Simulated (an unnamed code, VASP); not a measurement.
**Sc: VASP beside the unnamed code**

Aim: how closely do two programs agree when they are given the same cell, functional and k mesh? The cell is taken from a series of runs on this material, whose earlier steps may have relaxed or scaled it; both programs get it as it stands.

Main program and level: unnamed code; plane waves, with VASP 6.6.1 beside it; relaxation of cell and atoms at PBEsol.

## 1. The structure

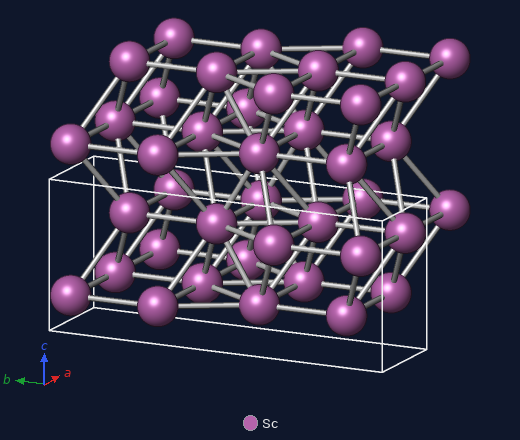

The cell as given, from a free direction (scandium purple). 2×1×2 cells are drawn. This picture shows the conventional cell, with its axes. Some periodic images of atoms are drawn too.

As a file:

```cif
data_structure
_symmetry_space_group_name_H-M 'P 1'
_symmetry_Int_Tables_number 1
_cell_length_a 6.1190
_cell_length_b 6.1190
_cell_length_c 4.9804
_cell_angle_alpha 90.000
_cell_angle_beta 90.000
_cell_angle_gamma 149.579
_cell_volume 94.42
loop_
_atom_site_label
_atom_site_type_symbol
_atom_site_fract_x
_atom_site_fract_y
_atom_site_fract_z
_atom_site_occupancy
Sc1 Sc 0.67417 0.32583 0.75000 1
Sc2 Sc 0.32583 0.67417 0.25000 1
Sc3 Sc 0.93548 0.06452 0.75000 1
Sc4 Sc 0.06452 0.93548 0.25000 1
```

## 2. VASP: relaxation of cell and atoms, PBEsol

The relaxed volume is the usual yardstick between codes: its relative difference is about their pressure difference at one cell divided by the bulk modulus.

Lines of VASP's logs that name or quote its potential files are left out.

Contents of INCAR:

```
SYSTEM = Sc
PREC = Accurate
ENCUT = 500
EDIFF = 1E-07
NELM = 120
ISMEAR = 1
SIGMA = 0.2
LREAL = .FALSE.
ALGO = Normal
GGA = PS
NBANDS = 28
LASPH = .TRUE.
LORBIT = 11
LWAVE = .FALSE.
LCHARG = .FALSE.
ISIF = 3
IBRION = 2
NSW = 80
EDIFFG = -0.005
GGA_COMPAT = .FALSE.
NELMIN = 4
KPAR = 2
```

Contents of POSCAR:

```
Sc
1.0
    1.6054090000     -5.9046240000      0.0000000000
    1.6054090000      5.9046240000      0.0000000000
    0.0000000000      0.0000000000      4.9804210000
Sc
4
Direct
    0.6741714629      0.3258285371      0.7500000502
    0.3258285371      0.6741714629      0.2499999498
    0.9354780254      0.0645219746      0.7500000502
    0.0645219746      0.9354780254      0.2499999498
```

Contents of KPOINTS:

```
Automatic mesh
0
Gamma
14 14 8
0 0 0
```

Potentials, in the order of the species: Sc_sv (PBE family, release 64).

The run is started by

```
> mpirun -np 2 vasp_std
```

Numbers of over 12 decimals in the logs are rounded to 6 here.

Log:

```text
[banner, memory and clock lines left out]
running    2 mpi-ranks, on    1 nodes
 distrk:  each k-point on    1 cores,    2 groups
 distr:  one band on    1 cores,    1 groups

 POSCAR found type information on POSCAR Sc
 POSCAR found :  1 types and       4 ions
|                                                                             |
|               ----> ADVICE to this user running VASP <----                  |
|                                                                             |
|     You enforced a specific xc type in the INCAR file but a different       |
|     [... a line on the potential file left out ...]
|     I HOPE YOU KNOW WHAT YOU ARE DOING!                                     |
|                                                                             |

 LDA part: xc-table for (Slater+PW92), standard interpolation
 POSCAR, INCAR and KPOINTS ok, starting setup
 FFT: planning ... GRIDC
 FFT: planning ... GRID_SOFT
 FFT: planning ... GRID
 WAVECAR not read
 entering main loop
       N       E                     dE             d eps       ncg     rms          rms(c)
DAV:   1     0.919069413129E+03    0.91907E+03   -0.19770E+04 15968   0.163E+03
DAV:   2     0.432823152101E+02   -0.87579E+03   -0.86480E+03 23248   0.776E+02
DAV:   3    -0.260980159382E+02   -0.69380E+02   -0.67338E+02 26704   0.293E+02
DAV:   4    -0.292216945638E+02   -0.31237E+01   -0.29967E+01 26648   0.535E+01
DAV:   5    -0.293157264865E+02   -0.94032E-01   -0.92882E-01 27036   0.971E+00    0.118E+01
DAV:   6    -0.266329055035E+02    0.26828E+01   -0.63138E+00 20268   0.254E+01    0.355E+00
DAV:   7    -0.262948511641E+02    0.33805E+00   -0.16747E+00 21480   0.128E+01    0.133E+00
DAV:   8    -0.262642718159E+02    0.30579E-01   -0.22926E-01 23164   0.575E+00    0.896E-01
DAV:   9    -0.262499768257E+02    0.14295E-01   -0.72369E-02 22800   0.280E+00    0.276E-01
DAV:  10    -0.262478399160E+02    0.21369E-02   -0.14074E-02 22820   0.144E+00    0.365E-02
DAV:  11    -0.262479305558E+02   -0.90640E-04   -0.97724E-04 26528   0.344E-01    0.222E-02
DAV:  12    -0.262479332522E+02   -0.26964E-05   -0.24687E-05 26456   0.679E-02    0.122E-02
DAV:  13    -0.262479329242E+02    0.32800E-06   -0.12664E-05 26800   0.329E-02    0.346E-03
DAV:  14    -0.262479328992E+02    0.24993E-07   -0.32824E-06 22800   0.229E-02    0.101E-03
DAV:  15    -0.262479327402E+02    0.15905E-06   -0.10577E-07 13664   0.475E-03    0.288E-04
DAV:  16    -0.262479327659E+02   -0.25660E-07   -0.30589E-08 11704   0.290E-03
   1 F= -.26247933E+02 E0= -.26241538E+02  d E =-.262479E+02
 curvature:   0.00 expect dE= 0.000E+00 dE for cont linesearch  0.000E+00
 trial: gam= 0.00000 g(F)=  0.548E-05 g(S)=  0.248E-05 ort = 0.000E+00 (trialstep = 0.100E+01)
 search vector abs. value=  0.796E-05
 bond charge predicted
       N       E                     dE             d eps       ncg     rms          rms(c)
DAV:   1    -0.262479518728E+02   -0.19133E-04   -0.22060E-03 24716   0.918E-01    0.321E-02
DAV:   2    -0.262479419135E+02    0.99593E-05   -0.14751E-04 22616   0.133E-01    0.108E-02
DAV:   3    -0.262479399986E+02    0.19149E-05   -0.10517E-05 26920   0.404E-02    0.525E-03
DAV:   4    -0.262479395879E+02    0.41069E-06   -0.30171E-06 22800   0.200E-02    0.339E-03
DAV:   5    -0.262479393171E+02    0.27082E-06   -0.83881E-07 18240   0.124E-02    0.960E-04
DAV:   6    -0.262479392833E+02    0.33724E-07   -0.79798E-08 11292   0.586E-03
   2 F= -.26247939E+02 E0= -.26241542E+02  d E =-.651749E-05
 trial-energy change:   -0.000007  1 .order   -0.000006   -0.000008   -0.000005
 step:   2.6946(harm=  2.6946)  dis= 0.00097  next Energy=   -26.247943 (dE=-0.107E-04)
 bond charge predicted
       N       E                     dE             d eps       ncg     rms          rms(c)
DAV:   1    -0.262479789073E+02   -0.39590E-04   -0.63299E-03 24392   0.155E+00    0.544E-02
DAV:   2    -0.262479494164E+02    0.29491E-04   -0.42398E-04 22420   0.226E-01    0.183E-02
DAV:   3    -0.262479441939E+02    0.52225E-05   -0.30812E-05 26912   0.694E-02    0.901E-03
DAV:   4    -0.262479430821E+02    0.11118E-05   -0.89833E-06 23020   0.345E-02    0.578E-03
DAV:   5    -0.262479425076E+02    0.57443E-06   -0.25710E-06 25080   0.210E-02    0.157E-03
DAV:   6    -0.262479424287E+02    0.78900E-07   -0.23894E-07 14076   0.736E-03
   3 F= -.26247942E+02 E0= -.26241539E+02  d E =-.966288E-05
 curvature:  -1.35 expect dE=-0.101E-04 dE for cont linesearch -0.215E-06
 trial: gam= 1.07872 g(F)=  0.122E-05 g(S)=  0.624E-05 ort =-0.113E-05 (trialstep = 0.746E+00)
 search vector abs. value=  0.143E-04
 reached required accuracy - stopping structural energy minimisation
```

Parts of OUTCAR (step 2):

```text
ion  position               nearest neighbor table
   1  0.674  0.326  0.750-   3 3.09   4 3.23   4 3.23   4 3.23   4 3.23   3 3.24   3 3.24
   2  0.326  0.674  0.250-   4 3.09   3 3.23   3 3.23   3 3.23   3 3.23   4 3.24   4 3.24
   3  0.935  0.065  0.750-   4 2.92   4 2.92   1 3.09   2 3.23   2 3.23   2 3.23   2 3.23   1 3.24
                             1 3.24
   4  0.065  0.935  0.250-   3 2.92   3 2.92   2 3.09   1 3.23   1 3.23   1 3.23   1 3.23   2 3.24
                             2 3.24

  LATTYP: Found a base centered orthorhombic cell.
 ALAT       =     3.2108180000
 B/A-ratio  =     3.6779562093
 C/A-ratio  =     1.5511377475

 Subroutine GETGRP returns: Found  8 space group operations
 (whereof  4 operations were pure point group operations)

The static configuration has the point symmetry C_2h.
 The point group associated with its full space group is D_2h.

 Found    285 irreducible k-points:

   k-points           NKPTS =    285   k-points in BZ     NKDIM =    285   number of bands    NBANDS=     28

   dimension x,y,z NGX =    48 NGY =   48 NGZ =   36
   dimension x,y,z NGXF=    96 NGYF=   96 NGZF=   72

   ENCUT  =  500.0 eV  36.75 Ry    6.06 a.u.  11.16 11.16  9.08*2*pi/ulx,y,z

   NELECT =      44.0000    total number of electrons

 k-points in reciprocal lattice and weights: Automatic mesh
   0.00000000  0.00000000  0.00000000       0.001
   0.07142857 -0.00000000  0.00000000       0.003
   0.14285714  0.00000000  0.00000000       0.003
   0.21428571 -0.00000000  0.00000000       0.003
   0.28571429  0.00000000  0.00000000       0.003
   0.35714286 -0.00000000  0.00000000       0.003
   0.42857143 -0.00000000  0.00000000       0.003
   0.50000000  0.00000000  0.00000000       0.001
   0.07142857  0.07142857  0.00000000       0.001
[...]
-0.42857143  0.42857143  0.50000000       0.001
   0.50000000  0.50000000  0.50000000       0.001

 average (electrostatic) potential at core
       1 -46.8159       2 -46.8159       3 -46.6253       4 -46.6253

 E-fermi :   3.7669

 k-point     1 :       0.0000    0.0000    0.0000
  band No.  band energies     occupation
    ...
     18       2.1393      2.00000
     19       2.3677      2.00000
     20       2.5994      2.00000
     21       3.5501      2.06360
     22       3.7959      0.75765
     23       4.2405     -0.00409
     24       4.3093     -0.00085
     25       4.7936     -0.00000
     26       5.3668     -0.00000
     27       5.4885     -0.00000
    ...

 k-point     2 :       0.0714   -0.0000    0.0000
  band No.  band energies     occupation
    ...
     18       2.2058      2.00000
     19       2.3459      2.00000
     20       2.7280      2.00000
     21       3.5374      2.06886
     22       3.7727      0.95072
     23       4.2576     -0.00284
     24       4.2795     -0.00174
     25       4.6593     -0.00000
     26       5.3863     -0.00000
     27       5.5400     -0.00000
    ...

 k-point     3 :       0.1429    0.0000    0.0000
  band No.  band energies     occupation
    ...
     18       2.2883      2.00000
     19       2.4721      2.00000
     20       2.9684      2.00000
     21       3.4916      2.06521
     22       3.7173      1.40533
     23       4.1943     -0.01001
     24       4.2985     -0.00111
     25       4.3570     -0.00025
     26       5.4348     -0.00000
     27       5.5707     -0.00000
    ...

  Total       -0.0096997     -0.0143668     -0.0147276      0.0000000      0.0000000      0.0000000
  in kB       -0.1644982     -0.2436477     -0.2497676      0.0000000      0.0000000      0.0000000
  external PRESSURE =      -0.2193045 kB  Pullay stress =       0.0000000 kB

  energy-cutoff  :      500.00
  volume of cell :       94.47
      direct lattice vectors                 reciprocal lattice vectors
     1.605250386 -5.906200933 -0.000000000     0.311477888 -0.084656788  0.000000000
     1.605250386  5.906200933  0.000000000     0.311477888  0.084656788 -0.000000000
     0.000000000  0.000000000  4.982259877     0.000000000 -0.000000000  0.200712132

 POSITION                                       TOTAL-FORCE (eV/Angst)
 -----------------------------------------------------------------------------------
      1.60525     -2.05727      3.73670         0.000000      0.002609      0.000000
      1.60525      2.05727      1.24556         0.000000     -0.002609      0.000000
      1.60525     -5.14307      3.73670         0.000000      0.002417     -0.000000
      1.60525      5.14307      1.24556         0.000000     -0.002417     -0.000000
 -----------------------------------------------------------------------------------
    total drift:                                0.000000      0.000463     -0.001095

  FREE ENERGIE OF THE ION-ELECTRON SYSTEM (eV)
  ---------------------------------------------------
  free  energy   TOTEN  =       -26.2479424287 eV

  energy  without entropy=      -26.2287324190  energy(sigma->0) =      -26.24153909

 reached required accuracy - stopping structural energy minimisation

 total charge
# of ion       s       p       d       tot
------------------------------------------
    1        2.273   6.113   1.002   9.388
    2        2.273   6.113   1.002   9.388
    3        2.293   6.102   1.087   9.482
    4        2.293   6.102   1.087   9.482
--------------------------------------------------
tot          9.132  24.431   4.177  37.740

[... 3 further parts left out ...]
```

## 3. The unnamed code: relaxation of cell and atoms, PBEsol

The unnamed code runs on its PAW soft_1 files.

The same cell, functional, mesh and smearing now go to the unnamed code, which takes its cutoff from its data sets.

Contents of input.yaml:

```yaml
crystal:
  lattice:
    - [1.6054092876, -5.9046237642, 0.0]
    - [1.6054092876, 5.9046237642, 0.0]
    - [0.0, 0.0, 4.980420807]
  atoms:
    - { symbol: Sc, position: [0.6741715083, 0.3258284917, 0.75] }
    - { symbol: Sc, position: [0.3258284917, 0.6741715083, 0.25] }
    - { symbol: Sc, position: [0.935478002, 0.064521998, 0.75] }
    - { symbol: Sc, position: [0.064521998, 0.935478002, 0.25] }
kpoints:
  mp_grid: { grid: [14, 14, 8] }
hamiltonian:
  xc: pbesol
  pseudopotentials: { kind: paw, paw: { folder: soft_1 }, xc_functional: pbe }
scf:
  occupations: { method: methfessel_paxton, width: 0.2 }
output:
  forces: true
  stress: true
  eigenvalues: true
relax:
  adjacent_minimum: "off"
  f_tol: 0.001
  max_steps: 60
  cell: { stress_tol: 0.01 }
```

The run is started by

```
> dft run input.yaml --threads 8 --pin off --max-ram 16384MiB --backend cpu --events-out ev --progress --plain --runs-dir out
```

Log:

```text
Engine: dft, aarch64-unknown-linux-gnu
Pseudopotentials: kind: paw
Pseudopotential: Sc, paw, valence charge 11, recommended cutoff 420 eV (normal), soft_1/Sc.paw
Functional definition: PBEsol
  exchange = pbesol_x
  correlation = pbesol_c
Crystal: 4 atoms, lattice volume = 94.422 Å³
Basis set: ecut = 420 eV, 1839 PW (Γ), exchange–correlation on 90×90×72 points (8 copies of the dense FFT grid, shifted against one another)
Bands: 27, of which v1, the nominal top of the filled ones, is band 22 counted from 1 (21 counted from 0)
Symmetry: 8 space group operations
Space group: Cmcm (ITA 63), of the structure as read, at distance tolerance 4.6e-5 Å
k-points: 285 of 1568
Non-local potential: Sc, projectors of the file, l = 0: 3, l = 1: 2, l = 2: 3, l = 3: 1
PAW form: soft (Blöchl's): semilocal exchange-correlation on the pseudo side does not see the compensation charge
PAW frozen core: Sc, regenerated for the run's functional, and the local potential with it (the file was generated under x = pbe(κ = 0.804, μ = 0.219515), c = pbe(β = 0.066725))
PAW one-centre angular grid: Sc, 590 points (default); XC on 64 Gauss nodes
Initial density: superposition of atomic densities (chi_scale 0.1, normalization cell)
Initial wavefunctions: pseudopotential atomic-orbital guess
Functional: x = pbesol(κ = 0.804, μ = 0.123457), c = pbesol(β = 0.046)
SCF iter   1: F=—  HF=-8445.741567 eV  |F-HF|=—  |Δ(HF+E_count)|=         —  Δρ=2.95e-2  dr2=1.75e0  ethr=3.10e-3  ⟨swp⟩=4.6  Hψ=29056  notcnv=0
preconditioner: auto → Kerker (q_TF=auto, 2.402 Å⁻¹)  [metal: Δε(μ)=0.002 eV  Ē_g=2.345 eV  σ=0.200 eV  W_gap=0.01  n_scr=22 (ndim 8)  ℏωp=13.2 eV  f_vac=0.000  D(μ)=8.40/eV (n_scr^D=90)]
SCF iter   2: F=—  HF=-8445.411883 eV  |F-HF|=—  |Δ(HF+E_count)|=   3.30e-1  S|Δr|=    0.00e0  Δρ=1.45e-2  dr2=3.49e-1  ethr=3.10e-3  ⟨swp⟩=2.0  Hψ=12282  notcnv=1
SCF iter   3: F=—  HF=-8445.316981 eV  |F-HF|=—  |Δ(HF+E_count)|=   9.49e-2  S|Δr|=    0.00e0  Δρ=4.60e-3  dr2=3.08e-2  ethr=7.92e-4  ⟨swp⟩=2.1  Hψ=10506  notcnv=0
SCF iter   4: F=—  HF=-8445.311837 eV  |F-HF|=—  |Δ(HF+E_count)|=   5.14e-3  S|Δr|=    0.00e0  Δρ=9.01e-4  dr2=7.60e-4  ethr=7.00e-5  ⟨swp⟩=2.0  Hψ=9299  notcnv=0
SCF iter   5: F=—  HF=-8445.311847 eV  |F-HF|=—  |Δ(HF+E_count)|=   9.73e-6  S|Δr|=    0.00e0  Δρ=2.03e-4  dr2=3.34e-5  ethr=1.73e-6  ⟨swp⟩=2.0  Hψ=9157  notcnv=0
SCF iter   6: F=—  HF=-8445.311862 eV  |F-HF|=—  |Δ(HF+E_count)|=   1.50e-5  S|Δr|=    0.00e0  Δρ=4.53e-5  dr2=2.90e-6  ethr=7.58e-8  ⟨swp⟩=2.6  Hψ=12609  notcnv=0
SCF iter   7: F=-8445.311862 eV  HF=-8445.311862 eV  |F-HF|=3.40e-9  |Δ(HF+E_count)|=   2.68e-7  S|Δr|=    0.00e0  Δρ=7.09e-6  dr2=4.02e-8  ethr=2.27e-10  ⟨swp⟩=5.1  Hψ=30569  notcnv=0
SCF 1 converged in 7 iterations: F = -8445.311862 eV  dr2 = 4.02e-8
  greatest PAW one-centre occupation: 0.998 electrons in one spin orbital (limit 2), on the Sc atom at site 3 (counted from 0), in its partial waves of l = 0
relax step   1: F+E_penalty+E_count = -8445.31186164 eV  Δ(F+E_penalty+E_count) = +0.000e0 eV  max|allowed force component| = 4.989e-3 eV/Å  Δτ_max = 0.0000 Å  P = +0.007 GPa  Ω = 94.422 Å³  (7 SCF iters, dr2 threshold 1.00e-7 eV, accepted)
[...]
relax step   2: F+E_penalty+E_count = -8445.31187152 eV  Δ(F+E_penalty+E_count) = -9.882e-6 eV  max|allowed force component| = 1.224e-3 eV/Å  Δτ_max = 0.0014 Å  P = +0.000 GPa  Ω = 94.436 Å³  energy of the carried Pulay correction = -2.273e-7 eV  (5 SCF iters, dr2 threshold 1.56e-9 eV, accepted)
[...]
relax step   3: F+E_penalty+E_count = -8445.31187195 eV  Δ(F+E_penalty+E_count) = -4.267e-7 eV  max|allowed force component| = 2.718e-4 eV/Å  Δτ_max = 0.0004 Å  P = +0.000 GPa  Ω = 94.438 Å³  energy of the carried Pulay correction = -2.635e-7 eV  (5 SCF iters, dr2 threshold 9.36e-11 eV, accepted)
[...]
relax step   4: F+E_penalty+E_count = -8445.31187212 eV  Δ(F+E_penalty+E_count) = -1.721e-7 eV  max|allowed force component| = 2.713e-4 eV/Å  Δτ_max = 0.0000 Å  P = +0.000 GPa  Ω = 94.438 Å³  stress off target by 1.36e-3 GPa  SCF on the basis re-selected at this cell (its energy is not comparable with the rows above)  (5 SCF iters)
basis re-selected at this cell: Δ(F+E_penalty+E_count) = -1.721e-7 eV, ΔP = -0.000 GPa vs the last step (what re-selecting the basis moved, of the pressure what is left beyond the Pulay correction that the steps carried, after the strain that the cell walked since its last selection, with what the two solves' SCF thresholds leave and, on support functions, any second-order correction that the steps lacked; it is no m [...]
SCF converged after 5 iterations
Stability not checked: this state was not tested for a lower state beside it, because cold or Methfessel-Paxton smearing, or corrected tetrahedra, fill the levels in a way that the test cannot read (fill_not_monotonic; see scf.lower_state_search)
Free energy (F): -8445.311872 eV
Harris-Foulkes:  -8445.311872 eV  (|F-HF|=1.82e-12)
Internal energy: -8445.292518 eV  (E = F + TS)
E sigma→0 (E₀):  -8445.307034 eV
Entropy (-TS):   -0.019354 eV (-4.839 meV/atom)
Fermi energy:    9.452323 eV
Step filling:    the computed levels leave a gap of 0.0001 eV = 0.0 smearing widths at the electron count; against every level under it full and every level over it empty, smearing changes F+E_penalty+E_count by -8.333 meV and its σ→0 estimate by -3.495 meV
--- Per-component energies (eV) ---
  E_band       = -656.381223
  E_kinetic    = 827.648182
  E_local      = -3339.924837  (includes V_loc(G=0)·N_el)
  E_nonlocal   = 577.680846
  E_hartree    = 1193.908553
  E_xc         = -338.335156
  E_vxc        = -417.650712  (∫ρ·V_xc dr)
  E_paw        = -3868.969238  (= ΣΔE_a)
  E_vpaw       = -691.951913  (= ΣTr[D̂ρ^β])
  E_aug_tail   = 0.000161  (compensation charges beyond the density's cutoff)
  E_ewald      = -3497.817130
  E_core_change = 0.516101  (= ΣΔE_core)
  E_smearing   = -0.019354  (= −TS)
  E_closure    = -0.000000  (closes the sum)
  Σ components = -8445.311872   (vs F -8445.311872, Δ=0.00e0)
--- Forces (eV/Å), atoms counted from 1 ---
  atom   1  Sc     0.00000000    -0.00027135     0.00000000
  atom   2  Sc    -0.00000000     0.00027135     0.00000000
  atom   3  Sc    -0.00000000     0.00018200     0.00000000
  atom   4  Sc     0.00000000    -0.00018200     0.00000000
  max |Σ_I F_I| component: 1.39e-17 eV/Å
--- Stress (GPa, compression-positive) ---
        0.001360       0.000000      -0.000000
        0.000000      -0.001083      -0.000000
       -0.000000      -0.000000       0.000655
  P = ⅓ Tr σ = 0.0003 GPa (0.003 kbar)
--- Band table (eV; the first three rows and the last of 285) ---
  k-point 0: bands = [... 18 lower, 8.0530, 8.2858, 9.2350, 9.4812, 9.9299, 9.9989, 10.4743, 11.0581, ... 1 higher]
  k-point 1: bands = [... 18 lower, 7.9984, 8.2251, 9.3543, 9.5359, 9.9699, 10.0520, 10.3736, 10.9759, ... 1 higher]
  k-point 2: bands = [... 18 lower, 7.8858, 8.0829, 9.6154, 9.6924, 10.0901, 10.1582, 10.2913, 10.7888, ... 1 higher]
  k-point 284: bands = [... 18 lower, 6.9702, 6.9702, 9.5674, 9.5674, 10.0620, 10.0620, 10.4102, 10.4102, ... 1 higher]
--- Relaxed structure (3 steps of the walk, 3 accepted, 1 SCFs on fresh bases) ---
  F+E_penalty+E_count = -8445.31187212 eV   max|allowed force component| = 2.713e-4 eV/Å   (the final SCF, on the basis selected at the relaxed cell)
  cell:  # Å, volume = 94.4383 Å³
    - [1.605425, -5.904802, 0.0]
    - [1.605425, 5.904802, 0.0]
    - [0.0, 0.0, 4.981075]
  atoms:
    - { symbol: Sc, position: [0.674048, 0.325952, 0.75] }
    - { symbol: Sc, position: [0.325952, 0.674048, 0.250000] }
    - { symbol: Sc, position: [0.935357, 0.064643, 0.75] }
    - { symbol: Sc, position: [0.064643, 0.935357, 0.250000] }
```

Wall time 16 s (8 threads of Arm Neoverse V2, shared host); peak memory 0.92 GiB.

## 4. Comparison

Known differences besides the PAW data sets themselves: the cutoff is 420 eV in the unnamed code and 500 eV in VASP; the unnamed code makes its cores anew for this functional, VASP keeps those of its PBE data sets; the unnamed code adds a Pulay correction to the stress that steers its cell, VASP none. Total energies have different zeros and are not compared.

Compared:

```csv
quantity,unnamed code,VASP,difference
volume (Å³),94.44,94.47,-0.04 %
"edge a after relaxation, in the typed setting (Å)",6.119,6.120,-0.02 %
"edge c after relaxation, in the typed setting (Å)",4.981,4.982,-0.02 %
```

## 5. Outcome

* difference in volume (relaxation of cell and atoms, PBEsol): -0.037 %

The difference in volume is -0.037 % (relaxation of cell and atoms, PBEsol), within the 1.2 % picked in this series as the mark of a large difference, as far as the stopping tolerances let one tell. How closely two codes agree says nothing of how well the functional describes the real material.

[Lines on the potential files, build, host, timing and source positions are cut from VASP's logs without a mark.]

[Logs are printed without paths, hosts, clocks, repeated set-up lines and the standing remarks that a program may print on its own settings, such as how far it seeks lower states.]

[Hosts, paths, dates, database ids (printed as entryN), source tags and the programs' standing remarks are cut or masked in the printed files.]
